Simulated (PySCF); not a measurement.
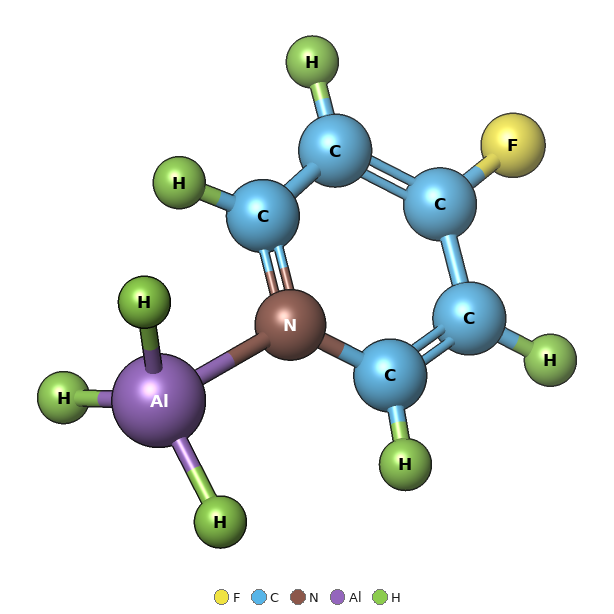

A ball-and-stick model of a molecule.

The geometry was computed by an optimisation with GFN2-xTB. No frequency run is at hand to confirm it as a minimum.

Count the atoms of each element.

Answer. C₅H₇AlFN, 15 atoms: 5 carbon, 7 hydrogen, 1 aluminium, 1 fluorine and 1 nitrogen.

Count the bonded pairs by element.

Answer. 4 C–C, 4 C–H, 3 Al–H, 2 C–N, 1 C–F, 1 Al–N.

Name some functional groups or characteristic bonds that it holds.

Answer. Among them: C–F bond.

Write the SMILES.

Answer. Fc1cc[n+]([AlH3-])cc1

The parts below concern this one geometry. Atoms keep their numbers from picture to picture.

## Spin–spin coupling

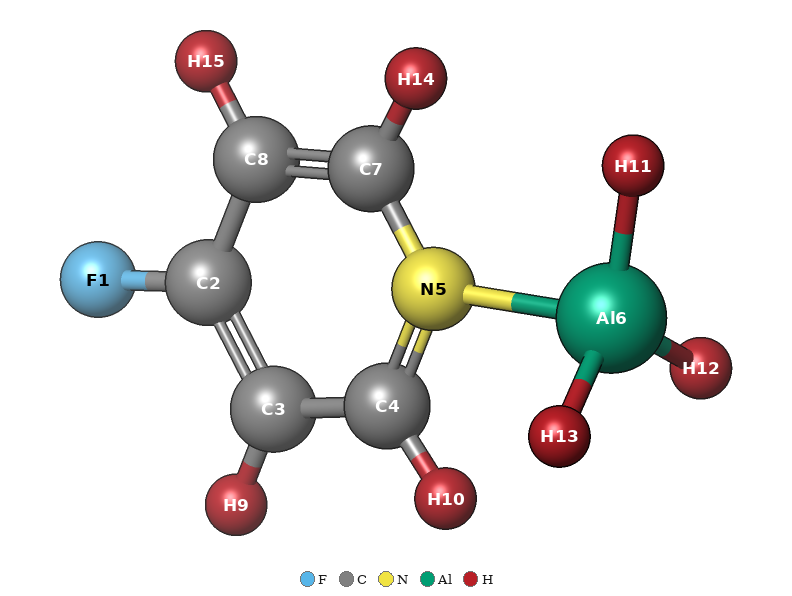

No frequency run is at hand to confirm it as a minimum. Method: B3LYP/pcJ-1 indirect spin-spin coupling, non-relativistic, gas phase (PySCF 2.14.0). Isotopes: 27Al, 13C, 19F, 1H, 15N.

Give the spin–spin coupling constants of these pairs, with the number of bonds between them: C3/N5, N5/C8, N5/H12, C2/N5, N5/H15.

```tsv
pair	bonds apart	J (Hz)
C3, N5	2	2.5
N5, C8	2	2.7
N5, H12	2	−3.2
C2, N5	3	−4.8
N5, H15	3	−2.5
```

## Dipole moment

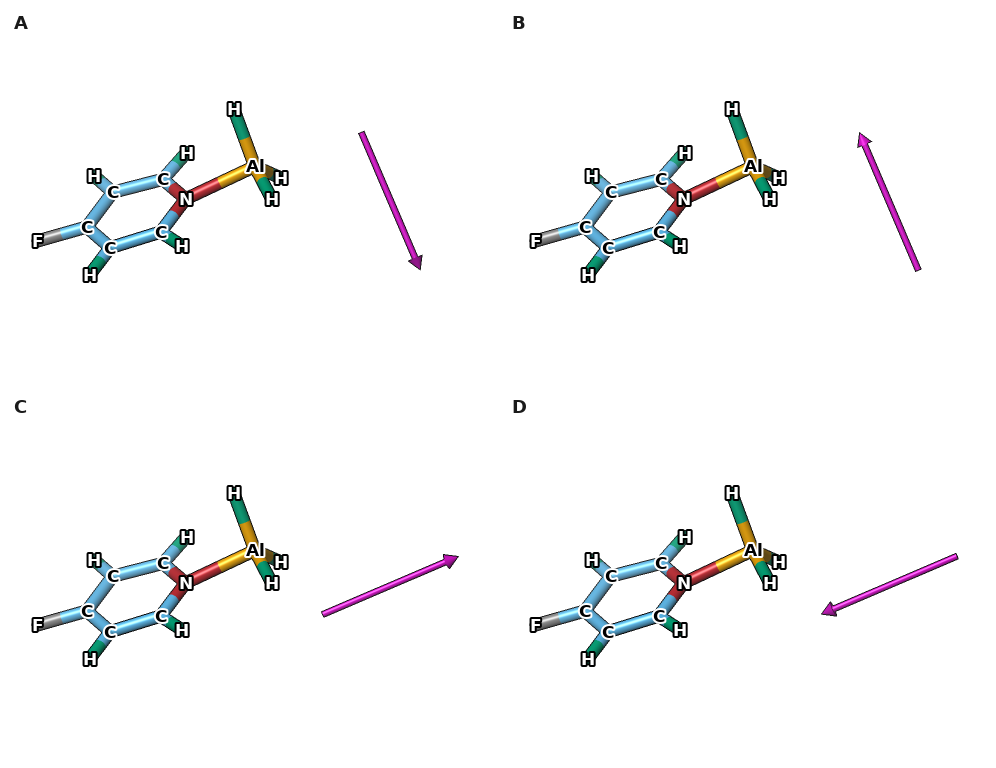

The same molecule four times, each with an arrow. No frequency run is at hand to confirm it as a minimum. Properties computed with B3LYP/pcJ-1, gas phase (PySCF 2.14.0).

Which arrow points along the dipole moment, from the negative to the positive end?

Answer. D. The dipole moment is 5.46 D.

## Quadrupole coupling

No frequency run is at hand to confirm it as a minimum. Electric field gradients from the ground-state density, B3LYP/pcJ-1 (PySCF 2.14.0), non-relativistic apart from any core potentials.

Give the largest field-gradient component, the quadrupole coupling constant and the asymmetry for 14N at N5 (Q = 20.44 mb), 27Al at Al6 (Q = 146.6 mb).

| atom | V_zz (a.u.) | e²qQ/h (MHz) | η |
| --- | --- | --- | --- |
| N5 | −0.726 | −3.48 | 0.07 |
| Al6 | 0.843 | 29.0 | 0.07 |

The geometry is semi-empirical. Around Al such bond lengths and angles can be off by a tenth of an ångström or more and by several degrees, and values that hang on the shape move with them.

Timing: the B3LYP/pcJ-1 indirect spin-spin coupling run behind this (15 atoms in its input) needed 91 s on one thread (processor not recorded).
